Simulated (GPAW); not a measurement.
# Y L₃ ELNES/XANES of YSi2 (P6/mmm) from DFT, part 2 of 3

Aim: the near-edge shape at the Y L₃ edge of YSi2 (P6/mmm), and what the core hole does to it.

GPAW 26.7.0; X-ray absorption from dipole matrix elements to empty bands, plane-wave PAW LDA.

So far. Step 2 (The field without a hole): The mesh shows no gap, so the system is treated as a metal and the core electron is put at the Fermi level (neutral cell). Step 3 (Spectrum without a core hole, Y atom 1): Main maxima below 30 eV (height): 4.0 eV (2.46) and 18.2 eV (0.70). At an L edge the dipole rule selects empty d (and weakly s) states on the absorber, and the strong line at the onset measures the empty part of its d band.

### Step 5. Spectrum with XCH, Y atom 1

The holes are 5.7 Å apart. In GPAW the data set carries the hole's charge, so charge=0 means a charged cell and charge=-1 a neutral one. The excited electron is kept in the cell, where it fills the lowest empty states and screens the hole. After the field has converged, empty bands are computed with the density fixed and the dipole matrix elements are summed.

xas.py reads:

```python
import numpy as np
from ase import Atoms
from ase.parallel import parprint, paropen
from gpaw import GPAW, PW, FermiDirac, Mixer, MixerDif, setup_paths
from gpaw.test import gen
setup_paths.insert(0, '.')
gen('Y', name='fch2p', xcname='LDA', corehole=(2, 1, 1), write_xml=True)
from gpaw.mpi import world
world.barrier()

atoms = Atoms('Y3Si6',
    cell=[[-3.85, 0, -4.14],
     [1.925, 3.3341978, -4.14],
     [1.925, -3.3341978, -4.14]],
    scaled_positions=[[0, 0, 0],
     [0.33333333, 0.33333333, 0.33333333],
     [0.66666667, 0.66666667, 0.66666667],
     [0.5, 0.16666667, 0.83333333],
     [0.83333333, 0.5, 0.16666667],
     [0.16666667, 0.83333333, 0.5],
     [0.83333333, 0.16666667, 0.5],
     [0.16666667, 0.5, 0.83333333],
     [0.5, 0.83333333, 0.16666667]],
    pbc=True)
atoms.calc = calc = GPAW(legacy_gpaw=True, mode=PW(430, force_complex_dtype=True), xc='LDA', setups={0: 'fch2p'},
    kpts={'size': (5, 5, 5), 'gamma': True}, occupations=FermiDirac(0.1),
    charge=-1, mixer=Mixer(0.1, 5, 50), maxiter=150,
    convergence={'density': 0.0001, 'eigenstates': 1e-6}, txt='scf.txt')
energy = atoms.get_potential_energy() + calc.get_reference_energy()
ef = calc.get_fermi_level()
out = dict(energy=energy, fermi=ef, forces=atoms.get_forces().tolist())
parprint(f'all-electron energy {energy:.4f} eV, Fermi level {ef:.4f} eV')
ev = np.array([[calc.get_eigenvalues(k, s) for k in range(len(calc.get_ibz_k_points()))] for s in range(calc.get_number_of_spins())])
out['homo'], out['lumo'], out['counts'] = ev[ev < ef].max(), ev[ev > ef].min(), sorted(set((ev < ef).sum((0, 2)).tolist()))
out['filled'] = (ev[:, 0] < ef).sum(1).tolist()

from ase.units import Ha
from gpaw.xas import dipole_matrix_elements
nb = int(calc.get_number_of_electrons() / 2) + 113
top, nb = nb, nb + 8 + nb // 12
nscf = calc.fixed_density(kpts={'size': (5, 5, 5), 'gamma': True}, nbands=nb,
    convergence={'bands': top, 'eigenstates': 5e-3}, maxiter=60, txt='nscf.txt')
cell = atoms.cell.array
ops = [cell.T @ U.T @ np.linalg.inv(cell.T) for U in nscf.wfs.kd.symmetry.op_scc]
E = np.arange(-6, 34, 0.1)
fwhm = np.interp(E, [4, 25], [1.5, 3.5])
Y, X, zero, highest = 0, 0, 1e9, 1e9
for spin in range(nscf.get_number_of_spins()):
    wfs = nscf.wfs
    mine = wfs.bd.get_slice()  # this rank's bands
    A = dipole_matrix_elements(wfs.setups[0])
    eps = np.zeros((wfs.kd.nibzkpts, nb))
    d = np.zeros((3, A.shape[1], wfs.kd.nibzkpts, nb), complex)
    for kpt in wfs.kpt_u:
        if kpt.s == spin and 0 in kpt.P_ani:
            eps[kpt.k, mine] = kpt.eps_n * Ha
            d[:, :, kpt.k, mine] = (kpt.weight * wfs.nspins / 2) ** 0.5 * np.inner(A, kpt.P_ani[0])
    world.sum(eps)
    world.sum(d)
    T = np.einsum('amkn,bmkn->abkn', d, d.conj()).real
    T = sum(np.einsum('ai,ijkn,bj->abkn', R, T, R) for R in ops) / len(ops)
    empty = eps > ef
    zero, highest = min(zero, eps[empty].min()), min(highest, eps[:, top - 1].min())
    lines = [(eps, T, empty)] if spin == 0 else lines + [(eps, T, empty)]
for eps, T, empty in lines:
    f = np.einsum('aakn->akn', T).reshape(3, -1)
    x = eps.ravel() - zero
    w = np.interp(x, E, fwhm) / 2.35482
    g = np.exp(-0.5 * ((E[:, None] - x) / w) ** 2) / (w * (2 * np.pi) ** 0.5)
    Y = Y + (f * empty.ravel()) @ g.T
    X = X + (f * ~empty.ravel()) @ g.T
out.update(E=E.round(2).tolist(), xas=Y.tolist(), xes=X.tolist(), zero=zero, valid=highest - zero, nk=len(eps), nb=nb)
for i in range(0, len(E), 10):
    parprint(f'{E[i]:7.2f}', *(f'{v:10.3e}' for v in Y[:, i]))
import json
with paropen('out.json', 'w') as f:
    json.dump(out, f)
```

Command:

```console
$ OMP_NUM_THREADS=1 mpirun -n 4 gpaw python xas.py
```

Numbers of over 12 decimals in the logs are rounded to 6 here.

What it wrote:

```text
Input parameters:
  charge: -1
  convergence: {density: 0.0001,
                eigenstates: 1e-06}
  kpts: {gamma: True,
         size: (5, 5, 5)}
  maxiter: 150
  mixer: {backend: pulay,
          beta: 0.1,
          method: separate,
          nmaxold: 5,
          weight: 50}
  mode: {ecut: 430.0,
         force_complex_dtype: True,
         name: pw}
  occupations: {fixmagmom: False,
                name: fermi-dirac,
                width: 0.1}
  setups: {0: fch2p}

Initialize ...

[... PAW data sets ...]

Reference energy: -321010.650201  # eV

Spin-paired calculation

[... convergence settings ...]
Symmetries present (total): 4
  [... symmetry matrices ...]

125 k-points: 5 x 5 x 5 Monkhorst-Pack grid
39 k-points in the irreducible part of the Brillouin zone
       k-points in crystal coordinates                weights
   0:     0.00000000    0.00000000    0.00000000          1/125
   1:     0.00000000    0.20000000   -0.20000000          2/125
   2:     0.00000000    0.20000000    0.00000000          4/125
   3:     0.00000000    0.20000000    0.20000000          2/125
   4:     0.00000000    0.40000000   -0.40000000          2/125
   5:     0.00000000    0.40000000   -0.20000000          4/125
   6:     0.00000000    0.40000000    0.00000000          4/125
   7:     0.00000000    0.40000000    0.20000000          4/125
   8:     0.00000000    0.40000000    0.40000000          2/125
   9:     0.20000000   -0.40000000   -0.40000000          2/125
          ...
  38:     0.40000000    0.40000000    0.40000000          2/125

Wave functions: Plane wave expansion
  Cutoff energy: 430.000 eV
  Number of coefficients (min, max): 3205, 3271
  Pulay-stress correction: 0.000000 eV/Ang^3 (de/decut=0.000000)
  Using FFTW library
  Wavefunction extrapolation:
    Improved wavefunction reuse through dual PAW basis

Occupation numbers: Fermi-Dirac:
  width: 0.1000  # eV

Eigensolver
   Davidson(niter=2)

Densities:
  Coarse grid: 28*28*28 grid
  Fine grid: 56*56*56 grid
  Total Charge: 0.000000

Density mixing:
  Method: separate
  Backend: pulay
  Linear mixing parameter: 0.1
  old densities: 5
  Width of damping distribution: 1.1
  Damping of long wavelength oscillations: 50

[... Hamiltonian set-up ...]
Number of atoms: 9
Number of atomic orbitals: 63
Number of bands in calculation: 39
Number of valence electrons: 58
Bands to converge: occupied

... initialized

Initializing position-dependent things.

Density initialized from atomic densities
Creating initial wave functions:
  39 bands from LCAO basis set

             Y

             Y
              Si
         Si       Si
        Si       Si
            Si
             Y

Atomic positions and initial magnetic moments

Positions:
   0 Y      0.000000    0.000000    0.000000    ( 0.0000,  0.0000,  0.0000)
   1 Y      0.000000   -0.000000   -4.140000    ( 0.0000,  0.0000,  0.0000)
   2 Y      0.000000   -0.000000   -8.280000    ( 0.0000,  0.0000,  0.0000)
   3 Si     0.000000   -2.222799   -6.210000    ( 0.0000,  0.0000,  0.0000)
   4 Si    -1.925000    1.111399   -6.210000    ( 0.0000,  0.0000,  0.0000)
   5 Si     1.925000    1.111399   -6.210000    ( 0.0000,  0.0000,  0.0000)
   6 Si    -1.925000   -1.111399   -6.210000    ( 0.0000,  0.0000,  0.0000)
   7 Si     1.925000   -1.111399   -6.210000    ( 0.0000,  0.0000,  0.0000)
   8 Si    -0.000000    2.222799   -6.210000    ( 0.0000,  0.0000,  0.0000)

Unit cell:
           periodic     x           y           z      points  spacing
  1. axis:    yes   -3.850000    0.000000   -4.140000    28     0.1870
  2. axis:    yes    1.925000    3.334198   -4.140000    28     0.1870
  3. axis:    yes    1.925000   -3.334198   -4.140000    28     0.1870

  Lengths:   5.653503   5.653503   5.653503
  Angles:   72.279648  72.279649  72.279649

Effective grid spacing dv^(1/3) = 0.1937

iter:   1   -69.552365
iter:   2   -67.181478   -0.66  -0.98
iter:   3   -66.767651   -1.28  -1.22
iter:   4   -66.542577   -1.08  -1.32
iter:   5   -66.695512   -1.64  -1.52
iter:   6   -66.625113   -2.15  -1.71
iter:   7   -66.604820   -2.73  -2.29
iter:   8   -66.603502c  -2.58  -2.43
iter:   9   -66.598014c  -3.41  -2.47
iter:  10   -66.597875c  -4.66  -3.03
iter:  11   -66.597855c  -4.59  -3.12
iter:  12   -66.597730c  -4.78  -3.32
iter:  13   -66.597783c  -5.72  -3.50
iter:  14   -66.597763c  -6.50c -3.85
iter:  15   -66.597756c  -6.72c -4.08c

Converged after 15 iterations.

Dipole moment: (0.000000, 0.000000, 0.000000) |e|*Ang

Energy contributions relative to reference atoms: (reference = -321010.650201)

Kinetic:        +72.678461
Potential:      -54.575972
External:        +0.000000
XC:             -83.884479
Entropy (-ST):   -0.139866
Local:           -0.745833
SIC:             +0.000000
--------------------------
Free energy:    -66.667689
Extrapolated:   -66.597756

Showing only first 2 kpts
 Kpt  Band  Eigenvalues  Occupancy
  0    27      9.29363    1.26767
  0    28     10.47195    0.00003
  0    29     10.47195    0.00003
  0    30     10.68493    0.00000

  1    27      9.27472    1.35306
  1    28      9.29443    1.26396
  1    29      9.42502    0.63506
[...]
Fermi level: 9.34850

No gap
No difference between direct/indirect transitions

Forces in eV/Ang:
  0 Y     0.00000    0.00000    0.00000
  1 Y     0.00001    0.00000   -0.16074
  2 Y    -0.00001    0.00000    0.16074
  3 Si    0.00000   -0.10720    0.00000
  4 Si   -0.09285    0.05360   -0.00001
  5 Si    0.09285    0.05360    0.00001
  6 Si   -0.09285   -0.05360   -0.00001
  7 Si    0.09285   -0.05360    0.00001
  8 Si    0.00000    0.10720    0.00000
Scalar-relativistic atomic LDA calculation for Y (Yttrium, Z=39)
Core hole in 2p state (2p occupation: 5.0)
750 radial gridpoints.
|------------------------------------------------|
|------------------------------------------------|
[... the atom generator's iteration count ...]

Energy contributions:
-------------------------
Kinetic:    +3390.169410
XC:          -101.586326
Potential:  -6591.707672
-------------------------
Total:      -3303.124588

state      eigenvalue         ekin         rmax
-----------------------------------------------
1s^2.0 :  -624.020649   785.933785        0.025
2s^2.0 :   -88.104979   159.718374        0.140
2p^5.0 :   -79.278025   154.656858        0.112
3s^2.0 :   -14.821145    41.563665        0.416
3p^6.0 :   -11.851076    38.628153        0.408
3d^10.0:    -6.902769    34.281661        0.347
4s^2.0 :    -2.317952     8.978980        1.088
4p^6.0 :    -1.537864     7.230238        1.182
4d^1.0 :    -0.465087     3.600285        1.531
5s^2.0 :    -0.408502     1.464135        2.930
5p^0.0 :    -0.262947     1.007025        3.543
-----------------------------------------------
(units: Bohr and Hartree)

Generating PAW setup
Kinetic energy of the core from tauc = 3378.447297
Cutoffs:
rc(s)=2.510
rc(p)=2.490
rc(d)=2.430
rc(vbar)=2.450
rc(comp)=2.410
rc(nct)=2.510

Kinetic energy of the core states: 3322.301470
Charge: 1.0
Core electrons: 27.0
Valence electrons: 11.0
Pseudo-core charge: 0.001449
Shape function alpha=1.722
Pseudo-electron charge 6.524097
state    eigenvalue         norm
--------------------------------
4s(2) :    -2.317952     0.579399
5s(2) :    -0.408502     0.963008
4p(6) :    -1.537864     0.451215
5p(0) :    -0.262947     0.957472
4d(1) :    -0.465087     0.730544
*d    :     0.534913
--------------------------------

Diagonalizing with gridspacing h=0.050

state   all-electron     PAW
-------------------------------
4s:      -2.317952    -2.318410
4p:      -1.537864    -1.538528
4d:      -0.465087    -0.465594
*f:                   -0.036509
-------------------------------
all-electron energy -321077.2480 eV, Fermi level 9.3485 eV
[...]
31.00  1.674e-05  1.674e-05  1.666e-05
  32.00  1.557e-05  1.556e-05  1.571e-05
  33.00  1.398e-05  1.398e-05  1.396e-05
```

The job ended after 80 s (4 MPI ranks of Intel Xeon Platinum 8488C (Sapphire Rapids), shared host; peak memory 0.41 GiB).

The Y L₃ spectrum, Y atom 1, excited-electron core hole (neutral cell) (energy from the lowest empty level; intensity scaled to a mean of 1 over the first 20 eV; polarised curves are means over the symmetry-equivalent atoms):

```csv
E (eV),isotropic,ε ⊥ c,ε ∥ c
-2.0,0.00,0.00,0.00
-0.5,0.37,0.38,0.34
1.0,2.77,2.79,2.74
2.5,2.68,2.74,2.56
4.0,1.50,1.47,1.57
5.5,1.02,0.97,1.10
7.0,0.87,0.87,0.88
8.5,0.62,0.62,0.62
10.0,0.49,0.48,0.52
11.5,0.51,0.52,0.49
13.0,0.55,0.57,0.51
14.5,0.47,0.47,0.48
16.0,0.52,0.53,0.50
17.5,0.62,0.64,0.58
19.0,0.53,0.53,0.53
20.5,0.41,0.41,0.42
22.0,0.37,0.36,0.38
23.5,0.40,0.40,0.41
25.0,0.52,0.51,0.53
26.5,0.71,0.69,0.75
28.0,0.85,0.83,0.89
29.5,0.85,0.85,0.85
31.0,0.79,0.79,0.79
```

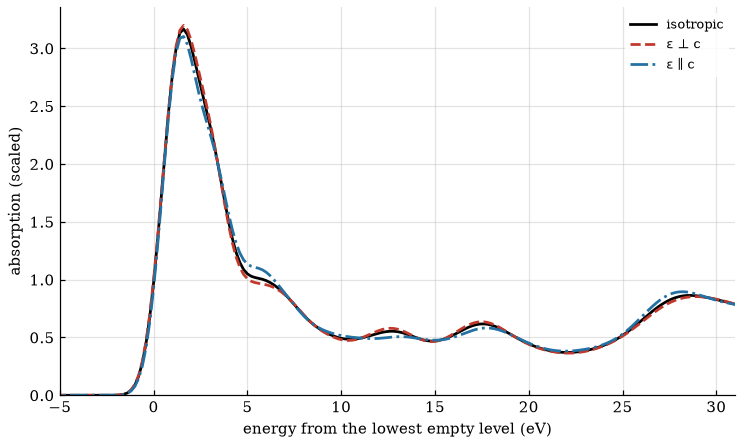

The Y L₃ edge, Y atom 1, excited-electron core hole (neutral cell): main maxima at 1.6, 17.6 and 28.6 eV.

Main maxima below 30 eV (height): 1.6 eV (3.17), 12.6 eV (0.55), 17.6 eV (0.62) and 28.6 eV (0.86). 

### Step 6. Spectrum with FCH, Y atom 1

The holes are 5.7 Å apart. In GPAW the data set carries the hole's charge, so charge=0 means a charged cell and charge=-1 a neutral one. The excited electron is left out and a uniform background balances the charge. After the field has converged, empty bands are computed with the density fixed and the dipole matrix elements are summed.

Changed against the first core-hole run: core hole to FCH.

Changes to xas.py since step 5:

```diff
@@ -26,3 +26,3 @@
     kpts={'size': (5, 5, 5), 'gamma': True}, occupations=FermiDirac(0.1),
-    charge=-1, mixer=Mixer(0.1, 5, 50), maxiter=150,
+    charge=0, mixer=Mixer(0.1, 5, 50), maxiter=150,
     convergence={'density': 0.0001, 'eigenstates': 1e-6}, txt='scf.txt')
```

What it wrote:

```text
Input parameters:
  convergence: {density: 0.0001,
                eigenstates: 1e-06}
  kpts: {gamma: True,
         size: (5, 5, 5)}
  maxiter: 150
  mixer: {backend: pulay,
          beta: 0.1,
          method: separate,
          nmaxold: 5,
          weight: 50}
  mode: {ecut: 430.0,
         force_complex_dtype: True,
         name: pw}
  occupations: {fixmagmom: False,
                name: fermi-dirac,
[...]
*d    :     0.534913
--------------------------------

Diagonalizing with gridspacing h=0.050

state   all-electron     PAW
-------------------------------
4s:      -2.317952    -2.318410
4p:      -1.537864    -1.538528
4d:      -0.465087    -0.465594
*f:                   -0.036509
-------------------------------
all-electron energy -321086.5005 eV, Fermi level 9.1682 eV
[...]
32.00  1.581e-05  1.581e-05  1.589e-05
  33.00  1.431e-05  1.431e-05  1.432e-05
[key lines of the parts left out:]
Converged after 15 iterations.
Dipole moment: (0.000000, 0.000000, 0.000000) |e|*Ang
Free energy:    -75.924878
Fermi level: 9.16822
```

It took 79 s on 4 MPI ranks; peak memory 0.41 GiB.

```csv
E (eV),first run,this run
-2.0,0.00,0.00
-1.0,0.09,0.08
0.0,0.98,0.87
1.0,2.77,2.58
2.0,3.02,3.13
3.0,2.34,2.42
4.0,1.50,1.63
5.0,1.05,1.06
6.0,0.99,0.98
7.0,0.87,0.88
8.0,0.69,0.71
9.0,0.56,0.56
10.0,0.49,0.49
11.0,0.49,0.47
12.0,0.54,0.51
13.0,0.55,0.54
14.0,0.50,0.50
15.0,0.47,0.46
16.0,0.52,0.49
17.0,0.60,0.57
18.0,0.61,0.60
19.0,0.53,0.54
20.0,0.44,0.46
21.0,0.39,0.39
22.0,0.37,0.37
23.0,0.39,0.37
24.0,0.43,0.41
25.0,0.52,0.49
26.0,0.65,0.61
27.0,0.78,0.74
28.0,0.85,0.83
29.0,0.86,0.85
30.0,0.83,0.82
31.0,0.79,0.79
```

Against the first run the r.m.s. difference is 5 %. The highest intensity below 24 eV goes from 1.6 eV (3.17) to 1.8 eV (3.20).

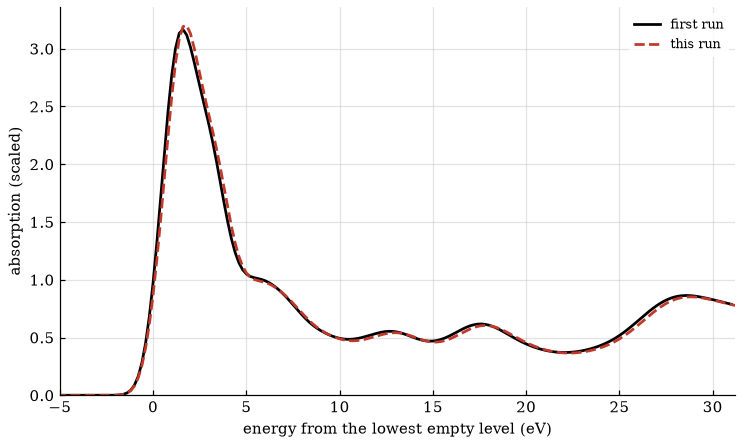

The effect of the change (core hole to FCH).

The photon energy of the zero moves by -0.08 eV.

[end of part 2 of 3]

[Banner, clock and machine lines of the logs are left out without a mark of their own.]

[Logs are printed without paths, hosts, clocks, repeated set-up lines and the standing remarks that a program may print on its own settings, such as how far it seeks lower states.]

[Hosts, paths, dates, database ids (printed as entryN), source tags and the programs' standing remarks are cut or masked in the printed files.]

[Lists of maxima count a maximum above −3 eV only where it reaches 4 % of the highest in the window and stands out from its surroundings by 2 % of it (1.5 % where it reaches 55 %); shoulders and weaker maxima are passed over, and of the rest the first, up to two pre-edge ones and the few strongest are named.]
